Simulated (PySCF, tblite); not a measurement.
# C₄H₁₂N+, a complex of two parts: infrared bands, NMR shifts, interaction energy and core binding energies, part 2 of 3

tblite 0.8.0 and PySCF 2.14.0. Atoms count from 0, parts from 1. Earlier steps stand in the parts before.

## Step 5: Interaction energy: PBE0-D3(BJ)/def2-SVPD

Job settings and geometry (Å):

```
{"job": {"kind": "inter", "xc": "PBE0", "basis": "def2-SVPD", "disp": "d3bj", "pairs": false}, "charge": 1, "multiplicity": 1, "parts": [{"atoms": "0-5", "charge": 0, "multiplicity": 1}, {"atoms": "6-16", "charge": 1, "multiplicity": 1}]}
C      0.525242    -0.192496     0.465379
C     -0.694688    -0.246311    -0.054565
H      1.148427     0.682282     0.371246
H      0.942836    -1.013369     1.025828
H     -1.144402     0.607465    -0.540409
H     -1.346469    -1.090046     0.117110
C      1.357911    -0.279322    -3.091663
N      0.378743    -1.247991    -2.565723
C      0.943081    -2.600788    -2.408079
H      2.209840    -0.221178    -2.417071
H      0.904968     0.706286    -3.173890
H      1.709162    -0.588809    -4.074486
H      0.034828    -0.899799    -1.611771
H     -0.426587    -1.291971    -3.198989
H      1.763289    -2.571409    -1.693778
H      0.182559    -3.287599    -2.042618
H      1.321130    -2.967575    -3.361033
```

Level: PBE0-D3(BJ)/def2-SVPD interaction energy, counterpoise and uncorrected, gas phase.

Standard output:

```text
part 1, own basis, geometry of the cluster
coarse grid: 4656 points
cycle   1  E = -78.3987856388  dE =  6.629e-03  |g| = 2.424e-01  |ddm| = 2.834e+00
cycle   2  E = -78.3991857045  dE = -4.001e-04  |g| = 2.445e-01  |ddm| = 5.326e-01
cycle   3  E = -78.4157960230  dE = -1.661e-02  |g| = 3.651e-03  |ddm| = 2.499e-01
cycle   4  E = -78.4158010697  dE = -5.047e-06  |g| = 7.649e-04  |ddm| = 8.183e-03
final grid: 43904 points
cycle   5  E = -78.4281633903  dE = -9.568e-06  |g| = 4.485e-03  |ddm| = 4.070e-02
cycle   6  E = -78.4281632601  dE =  1.302e-07  |g| = 4.571e-03  |ddm| = 9.679e-03
cycle   7  E = -78.4281689858  dE = -5.726e-06  |g| = 3.276e-04  |ddm| = 4.675e-03
cycle   8  E = -78.4281690112  dE = -2.545e-08  |g| = 1.094e-04  |ddm| = 4.010e-04
cycle   9  E = -78.4281690144  dE = -3.202e-09  |g| = 9.624e-06  |ddm| = 1.341e-04
cycle  10  E = -78.4281690144  dE = -2.498e-11  |g| = 1.443e-06  |ddm| = 1.620e-05
converged SCF energy = -78.4281690144

part 2, own basis, geometry of the cluster
coarse grid: 8200 points
cycle   1  E = -135.2342571118  dE =  3.532e-01  |g| = 2.979e-01  |ddm| = 4.238e+00
cycle   2  E = -135.2328316900  dE =  1.425e-03  |g| = 3.500e-01  |ddm| = 8.112e-01
cycle   3  E = -135.2583927835  dE = -2.556e-02  |g| = 3.509e-02  |ddm| = 4.209e-01
cycle   4  E = -135.2586375645  dE = -2.448e-04  |g| = 8.870e-03  |ddm| = 5.797e-02
cycle   5  E = -135.2586546694  dE = -1.710e-05  |g| = 3.306e-03  |ddm| = 1.404e-02
cycle   6  E = -135.2586574114  dE = -2.742e-06  |g| = 2.505e-04  |ddm| = 4.118e-03
final grid: 76384 points
cycle   7  E = -135.2725696697  dE = -2.951e-05  |g| = 6.830e-03  |ddm| = 6.544e-02
cycle   8  E = -135.2725685322  dE =  1.137e-06  |g| = 7.253e-03  |ddm| = 1.642e-02
cycle   9  E = -135.2725813756  dE = -1.284e-05  |g| = 5.763e-04  |ddm| = 7.798e-03
cycle  10  E = -135.2725814403  dE = -6.469e-08  |g| = 1.660e-04  |ddm| = 7.213e-04
cycle  11  E = -135.2725814457  dE = -5.401e-09  |g| = 2.592e-05  |ddm| = 2.040e-04
cycle  12  E = -135.2725814458  dE = -1.564e-10  |g| = 2.824e-06  |ddm| = 5.154e-05
converged SCF energy = -135.2725814458

part 1, own basis, relaxed alone
coarse grid: 4656 points
cycle   1  E = -78.3981489403  dE =  2.438e-02  |g| = 2.503e-01  |ddm| = 2.880e+00
cycle   2  E = -78.3984365284  dE = -2.876e-04  |g| = 2.529e-01  |ddm| = 5.496e-01
cycle   3  E = -78.4161626626  dE = -1.773e-02  |g| = 3.539e-03  |ddm| = 2.592e-01
cycle   4  E = -78.4161675770  dE = -4.914e-06  |g| = 3.510e-04  |ddm| = 8.033e-03
final grid: 43904 points
cycle   5  E = -78.4284440924  dE = -1.139e-05  |g| = 4.473e-03  |ddm| = 5.909e-02
cycle   6  E = -78.4284440904  dE =  1.998e-09  |g| = 4.509e-03  |ddm| = 1.003e-02
cycle   7  E = -78.4284496776  dE = -5.587e-06  |g| = 5.580e-05  |ddm| = 4.612e-03
cycle   8  E = -78.4284496782  dE = -6.324e-10  |g| = 2.870e-05  |ddm| = 2.423e-04
converged SCF energy = -78.4284496782

part 2, own basis, relaxed alone
coarse grid: 8200 points
cycle   1  E = -135.2373943538  dE =  3.664e-01  |g| = 2.896e-01  |ddm| = 4.270e+00
cycle   2  E = -135.2366491781  dE =  7.452e-04  |g| = 3.366e-01  |ddm| = 8.126e-01
cycle   3  E = -135.2603448305  dE = -2.370e-02  |g| = 3.401e-02  |ddm| = 4.136e-01
cycle   4  E = -135.2605724637  dE = -2.276e-04  |g| = 7.907e-03  |ddm| = 5.821e-02
cycle   5  E = -135.2605858012  dE = -1.334e-05  |g| = 3.095e-03  |ddm| = 1.288e-02
cycle   6  E = -135.2605881989  dE = -2.398e-06  |g| = 2.502e-04  |ddm| = 3.817e-03
final grid: 76384 points
cycle   7  E = -135.2743152950  dE = -2.623e-05  |g| = 6.848e-03  |ddm| = 6.618e-02
cycle   8  E = -135.2743141483  dE =  1.147e-06  |g| = 7.281e-03  |ddm| = 1.626e-02
cycle   9  E = -135.2743270399  dE = -1.289e-05  |g| = 5.398e-04  |ddm| = 7.844e-03
cycle  10  E = -135.2743270966  dE = -5.662e-08  |g| = 1.604e-04  |ddm| = 6.952e-04
cycle  11  E = -135.2743271016  dE = -5.033e-09  |g| = 2.457e-05  |ddm| = 1.940e-04
cycle  12  E = -135.2743271017  dE = -1.407e-10  |g| = 2.733e-06  |ddm| = 4.966e-05
converged SCF energy = -135.2743271017

cluster
final grid: 120288 points
cycle   1  E = -213.7119207686  dE = -2.258e-02  |g| = 1.224e-01  |ddm| = 2.028e+00
cycle   2  E = -213.7095080944  dE =  2.413e-03  |g| = 1.554e-01  |ddm| = 5.522e-01
cycle   3  E = -213.7158949295  dE = -6.387e-03  |g| = 3.179e-02  |ddm| = 2.335e-01
cycle   4  E = -213.7161553667  dE = -2.604e-04  |g| = 2.431e-03  |ddm| = 4.921e-02
cycle   5  E = -213.7161570196  dE = -1.653e-06  |g| = 1.017e-03  |ddm| = 9.017e-03
cycle   6  E = -213.7161572975  dE = -2.780e-07  |g| = 1.950e-04  |ddm| = 2.861e-03
cycle   7  E = -213.7161573068  dE = -9.213e-09  |g| = 4.768e-05  |ddm| = 3.307e-04
cycle   8  E = -213.7161573073  dE = -5.360e-10  |g| = 1.395e-05  |ddm| = 9.804e-05
converged SCF energy = -213.7161573073

part 1 in the basis of the cluster
final grid: 120288 points
cycle   1  E = -78.4294037140  dE = -1.238e-03  |g| = 3.025e-03  |ddm| = 1.258e+00
cycle   2  E = -78.4294098498  dE = -6.136e-06  |g| = 1.050e-03  |ddm| = 6.693e-02
cycle   3  E = -78.4294099723  dE = -1.226e-07  |g| = 9.518e-04  |ddm| = 5.630e-03
cycle   4  E = -78.4294102039  dE = -2.316e-07  |g| = 2.460e-04  |ddm| = 1.280e-03
cycle   5  E = -78.4294102200  dE = -1.611e-08  |g| = 2.480e-05  |ddm| = 2.886e-04
cycle   6  E = -78.4294102202  dE = -1.889e-10  |g| = 6.116e-06  |ddm| = 6.208e-05
converged SCF energy = -78.4294102202

part 2 in the basis of the cluster
final grid: 120288 points
cycle   1  E = -135.2733195902  dE = -7.377e-04  |g| = 1.616e-03  |ddm| = 1.359e+00
cycle   2  E = -135.2733202863  dE = -6.961e-07  |g| = 7.650e-04  |ddm| = 5.278e-02
cycle   3  E = -135.2733203637  dE = -7.744e-08  |g| = 5.187e-04  |ddm| = 2.980e-03
cycle   4  E = -135.2733204211  dE = -5.738e-08  |g| = 7.409e-05  |ddm| = 7.145e-04
cycle   5  E = -135.2733204222  dE = -1.137e-09  |g| = 1.198e-05  |ddm| = 1.152e-04
cycle   6  E = -135.2733204223  dE = -3.450e-11  |g| = 1.756e-06  |ddm| = 2.018e-05
converged SCF energy = -135.2733204223

Interaction energy (kcal/mol)
  counterpoise      -10.545
  uncorrected       -11.790
  dispersion part    -2.120
  deformation         1.272
  binding            -9.274

Decomposition of the uncorrected value (kcal/mol)
  electrostatic     -11.335
  Pauli              18.494
  orbital           -16.829
  dispersion         -2.120

Charge of each part in the cluster: 0.072 0.928
```

Wall time 2.2 min (1 thread of Intel Xeon at 2.50GHz, shared host); peak memory 0.59 GiB.

Contacts at this geometry (a selection, picked against the atoms' radii; other short pairs can be missing):

| atoms | distance (Å) | kind (by distance and angle) | angle (°) |
| --- | --- | --- | --- |
| C1···H12 | 1.84 | inside the van der Waals sum | – |

The decomposition goes in steps from the parts' own densities: electrostatics between them unchanged, then the rise on making their orbitals orthogonal (called Pauli here; it holds the exchange-correlation between the parts too, so it can be small or negative at long range), then orbital relaxation, then the dispersion term. Charges of the parts share the cluster's density out in proportion to the parts' own densities.

The SCF energies in the log hold no dispersion term; the tabulated energies do.

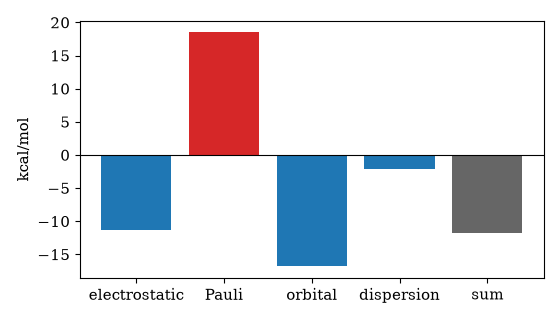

The terms of the uncorrected interaction energy.

The parts:

| part | SMILES | deformation (kcal/mol) | HOMO alone (eV) | charge in the cluster (e) |
| --- | --- | --- | --- | --- |
| 1 | C=C | 0.18 | -7.96 | 0.072 |
| 2 | C[NH2+]C | 1.09 | -16.62 | 0.928 |

## Step 6: X-ray photoelectron lines: SCAN, X2C

The job, as its differences from that of step 5:

```diff
@@ -1,2 +1,2 @@
-{"job": {"kind": "inter", "xc": "PBE0", "basis": "def2-SVPD", "disp": "d3bj", "pairs": false}, "charge": 1, "multiplicity": 1, "parts": [{"atoms": "0-5", "charge": 0, "multiplicity": 1}, {"atoms": "6-16", "charge": 1, "multiplicity": 1}]}
+{"job": {"kind": "xps", "holes": 4}, "charge": 1, "multiplicity": 1, "parts": [{"atoms": "0-5", "charge": 0, "multiplicity": 1}, {"atoms": "6-16", "charge": 1, "multiplicity": 1}]}
 C      0.525242    -0.192496     0.465379
```

With the program's defaults for keys left out, this is: delta-SCF UKS SCAN, pcX-2 on the ionised atom, pcseg-1 elsewhere, spin-free X2C.

Standard output:

```text
ground state, core basis on atom 0 (C), 161 functions
  cycle   1  E = -214.01383099  |g| = 4.36e-01
  cycle   2  E = -213.98394914  |g| = 5.59e-01
  cycle   3  E = -214.06364106  |g| = 9.95e-02
  cycle   4  E = -214.06541142  |g| = 4.84e-02
  cycle   5  E = -214.06597566  |g| = 1.59e-02
  cycle   6  E = -214.06603821  |g| = 5.27e-03
  cycle   7  E = -214.06604397  |g| = 6.74e-04
  cycle   8  E = -214.06604440  |g| = 3.12e-04
  E(ground) = -214.07773149 Eh
hole in C 1s of atom 0
  cycle   1  E = -202.65070992  |g| = 1.50e+00
  cycle   2  E = -201.98858734  |g| = 1.79e+00
  cycle   3  E = -203.13639878  |g| = 4.28e-01
  cycle   4  E = -203.18920777  |g| = 2.51e-01
  cycle   5  E = -203.22065984  |g| = 4.75e-02
  cycle   6  E = -203.22172269  |g| = 1.23e-02
  cycle   7  E = -203.22184894  |g| = 8.53e-03
  cycle   8  E = -203.22192611  |g| = 4.26e-03
  cycle   9  E = -203.22196411  |g| = 3.05e-03
  cycle  10  E = -203.22198205  |g| = 1.88e-03
  cycle  11  E = -203.22198687  |g| = 5.24e-04
  cycle  12  E = -203.22198749  |g| = 2.12e-04
  E(ion) = -203.23274519 Eh   <S^2> = 0.8092   hole on atom = 1.000   binding energy = 295.107 eV
ground state, core basis on atom 1 (C), 161 functions
  cycle   1  E = -214.06663751  |g| = 6.32e-02
  cycle   2  E = -214.06577140  |g| = 6.50e-02
  cycle   3  E = -214.06655863  |g| = 3.56e-02
  cycle   4  E = -214.06691640  |g| = 3.53e-03
  cycle   5  E = -214.06691885  |g| = 9.86e-04
  cycle   6  E = -214.06691893  |g| = 3.19e-04
  E(ground) = -214.07860244 Eh
hole in C 1s of atom 1
  cycle   1  E = -202.65885125  |g| = 1.50e+00
  cycle   2  E = -202.09732764  |g| = 1.74e+00
  cycle   3  E = -203.12671692  |g| = 4.57e-01
  cycle   4  E = -203.18999567  |g| = 2.40e-01
  cycle   5  E = -203.22157052  |g| = 3.67e-02
  cycle   6  E = -203.22221231  |g| = 9.96e-03
  cycle   7  E = -203.22228811  |g| = 8.71e-03
  cycle   8  E = -203.22234104  |g| = 3.23e-03
  cycle   9  E = -203.22236365  |g| = 1.61e-03
  cycle  10  E = -203.22236814  |g| = 7.43e-04
  cycle  11  E = -203.22236916  |g| = 2.74e-04
  E(ion) = -203.23318889 Eh   <S^2> = 0.7944   hole on atom = 1.000   binding energy = 295.119 eV
ground state, core basis on atom 6 (C), 161 functions
  cycle   1  E = -214.06495990  |g| = 5.81e-02
  cycle   2  E = -214.06480820  |g| = 3.07e-02
  cycle   3  E = -214.06469988  |g| = 3.59e-02
  cycle   4  E = -214.06505469  |g| = 5.12e-03
  cycle   5  E = -214.06506034  |g| = 7.28e-04
  cycle   6  E = -214.06506114  |g| = 8.64e-05
  E(ground) = -214.07604651 Eh
hole in C 1s of atom 6
  cycle   1  E = -202.59478946  |g| = 1.50e+00
  cycle   2  E = -200.34351660  |g| = 2.29e+00
  cycle   3  E = -202.83678545  |g| = 7.73e-01
  cycle   4  E = -203.09599741  |g| = 3.31e-01
  cycle   5  E = -203.13442207  |g| = 1.25e-01
  cycle   6  E = -203.13945135  |g| = 5.80e-02
  cycle   7  E = -203.14107841  |g| = 2.03e-02
  cycle   8  E = -203.14128257  |g| = 7.68e-03
  cycle   9  E = -203.14131710  |g| = 1.69e-03
  cycle  10  E = -203.14131950  |g| = 8.68e-04
  cycle  11  E = -203.14132049  |g| = 2.87e-04
  E(ion) = -203.15108633 Eh   <S^2> = 0.7685   hole on atom = 1.000   binding energy = 297.283 eV
ground state, core basis on atom 7 (N), 161 functions
  cycle   1  E = -214.07770973  |g| = 7.41e-02
  cycle   2  E = -214.07768149  |g| = 2.26e-02
  cycle   3  E = -214.07769287  |g| = 2.17e-02
  cycle   4  E = -214.07780504  |g| = 1.78e-03
  cycle   5  E = -214.07780622  |g| = 5.01e-04
  cycle   6  E = -214.07780716  |g| = 9.71e-05
  E(ground) = -214.08683917 Eh
hole in N 1s of atom 7
  cycle   1  E = -198.19444087  |g| = 1.86e+00
  cycle   2  E = -196.98887968  |g| = 2.37e+00
  cycle   3  E = -198.76808764  |g| = 5.15e-01
  cycle   4  E = -198.84472283  |g| = 2.72e-01
  cycle   5  E = -198.88625617  |g| = 9.75e-02
  cycle   6  E = -198.89105490  |g| = 3.53e-02
  cycle   7  E = -198.89171408  |g| = 7.03e-03
  cycle   8  E = -198.89174359  |g| = 1.99e-03
  cycle   9  E = -198.89174623  |g| = 9.25e-04
  cycle  10  E = -198.89174750  |g| = 4.20e-04
  E(ion) = -198.89913515 Eh   <S^2> = 0.7677   hole on atom = 1.000   binding energy = 413.278 eV

== part 1 alone, relaxed ==
ground state, core basis on atom 0 (C), 79 functions
  cycle   1  E = -78.53805309  |g| = 3.63e-01
  cycle   2  E = -78.52259273  |g| = 4.35e-01
  cycle   3  E = -78.57420268  |g| = 8.90e-03
  cycle   4  E = -78.57421674  |g| = 2.31e-03
  cycle   5  E = -78.57421762  |g| = 9.48e-04
  cycle   6  E = -78.57421815  |g| = 1.04e-03
  cycle   7  E = -78.57421837  |g| = 3.22e-05
  E(ground) = -78.57565535 Eh
hole in C 1s of atom 0
  cycle   1  E = -67.33437715  |g| = 1.50e+00
  cycle   2  E = -66.78882068  |g| = 1.72e+00
  cycle   3  E = -67.79830479  |g| = 4.55e-01
  cycle   4  E = -67.86099788  |g| = 2.39e-01
  cycle   5  E = -67.89223512  |g| = 3.39e-02
  cycle   6  E = -67.89282430  |g| = 7.91e-03
  cycle   7  E = -67.89293822  |g| = 4.06e-03
  cycle   8  E = -67.89298416  |g| = 2.34e-03
  cycle   9  E = -67.89300057  |g| = 6.22e-04
  cycle  10  E = -67.89300158  |g| = 3.09e-04
  E(ion) = -67.89367828 Eh   <S^2> = 0.8004   hole on atom = 1.000   binding energy = 290.671 eV
ground state, core basis on atom 1 (C), 79 functions
  cycle   1  E = -78.57395381  |g| = 6.26e-02
  cycle   2  E = -78.57306877  |g| = 6.55e-02
  cycle   3  E = -78.57388883  |g| = 3.45e-02
  cycle   4  E = -78.57421820  |g| = 1.47e-03
  cycle   5  E = -78.57421836  |g| = 4.84e-04
  E(ground) = -78.57565852 Eh
hole in C 1s of atom 1
  cycle   1  E = -67.33435892  |g| = 1.50e+00
  cycle   2  E = -66.78886119  |g| = 1.72e+00
  cycle   3  E = -67.79824099  |g| = 4.55e-01
  cycle   4  E = -67.86096905  |g| = 2.39e-01
  cycle   5  E = -67.89223288  |g| = 3.39e-02
  cycle   6  E = -67.89282192  |g| = 7.92e-03
  cycle   7  E = -67.89293581  |g| = 4.06e-03
  cycle   8  E = -67.89298134  |g| = 2.34e-03
  cycle   9  E = -67.89299809  |g| = 6.22e-04
  cycle  10  E = -67.89299917  |g| = 3.08e-04
  E(ion) = -67.89367525 Eh   <S^2> = 0.8004   hole on atom = 1.000   binding energy = 290.672 eV

== part 2 alone, relaxed ==
ground state, core basis on atom 0 (C), 113 functions
  cycle   1  E = -135.47777819  |g| = 3.15e-01
  cycle   2  E = -135.47297914  |g| = 3.61e-01
  cycle   3  E = -135.50224408  |g| = 5.75e-02
  cycle   4  E = -135.50285289  |g| = 1.91e-02
  cycle   5  E = -135.50292906  |g| = 6.06e-03
  cycle   6  E = -135.50293859  |g| = 4.03e-04
  E(ground) = -135.50959538 Eh
hole in C 1s of atom 0
  cycle   1  E = -124.01423813  |g| = 1.50e+00
  cycle   2  E = -123.36982823  |g| = 1.79e+00
  cycle   3  E = -124.51100320  |g| = 3.25e-01
  cycle   4  E = -124.54937000  |g| = 9.69e-02
  cycle   5  E = -124.55332034  |g| = 3.55e-02
  cycle   6  E = -124.55389465  |g| = 5.78e-03
  cycle   7  E = -124.55391287  |g| = 3.39e-03
  cycle   8  E = -124.55391938  |g| = 1.78e-03
  cycle   9  E = -124.55392143  |g| = 7.42e-04
  cycle  10  E = -124.55392226  |g| = 1.10e-04
  E(ion) = -124.55938641 Eh   <S^2> = 0.7678   hole on atom = 1.000   binding energy = 297.970 eV
ground state, core basis on atom 1 (N), 113 functions
  cycle   1  E = -135.51605980  |g| = 7.40e-02
  cycle   2  E = -135.51603288  |g| = 2.19e-02
  cycle   3  E = -135.51604211  |g| = 2.13e-02
  cycle   4  E = -135.51614986  |g| = 1.75e-03
  cycle   5  E = -135.51615061  |g| = 3.99e-04
  E(ground) = -135.52052781 Eh
hole in N 1s of atom 1
  cycle   1  E = -119.59360036  |g| = 1.86e+00
  cycle   2  E = -118.96436205  |g| = 2.08e+00
  cycle   3  E = -120.22530761  |g| = 3.78e-01
  cycle   4  E = -120.27005461  |g| = 5.70e-02
  cycle   5  E = -120.27122248  |g| = 1.59e-02
  cycle   6  E = -120.27131831  |g| = 7.45e-03
  cycle   7  E = -120.27134771  |g| = 1.62e-03
  cycle   8  E = -120.27134944  |g| = 5.53e-04
  cycle   9  E = -120.27134955  |g| = 1.14e-04
  E(ion) = -120.27423577 Eh   <S^2> = 0.7657   hole on atom = 1.000   binding energy = 414.873 eV
```

Wall time 3.6 min (1 thread of Intel Xeon at 2.50GHz, shared host); peak memory 0.46 GiB.

Binding energies by hole, beside the orbital energy of the ground state; the difference holds orbital relaxation and, for a density functional, its self-interaction error:

| hole | stands for | environment | ΔSCF (eV) | −ε (eV) | ⟨S²⟩ |
| --- | --- | --- | --- | --- | --- |
| C1s on C0 | C0 | carbon bonded to C, 2 H | 295.11 | 278.3 | 0.809 |
| C1s on C1 | C1 | carbon bonded to C, 2 H | 295.12 | 278.1 | 0.794 |
| C1s on C6 | C6 | carbon bonded to N, 3 H | 297.28 | 279.8 | 0.768 |
| N1s on N7 | N7 | nitrogen bonded to 2 C, 2 H | 413.28 | 394.1 | 0.768 |

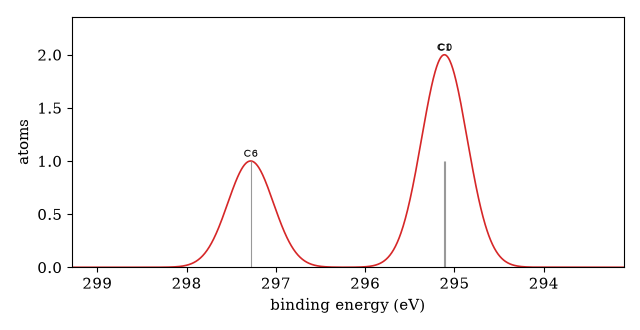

The C1s photoelectron lines, weighted by the number of atoms. Only 3 of the 4 C atoms are covered by sound results. Lines are broadened to a width of 0.60 eV (Gaussian).

What binding changes (parts relaxed alone, same level, their own basis):

| hole | alone (eV) | in the cluster | change (eV) |
| --- | --- | --- | --- |
| C1s on C0 | 290.67 | 295.11 | +4.44 |
| C1s on C1 | 290.67 | 295.12 | +4.45 |
| C1s on C6 | 297.97 | 297.28 | -0.69 |
| N1s on N7 | 414.87 | 413.28 | -1.59 |

[end of part 2 of 3]
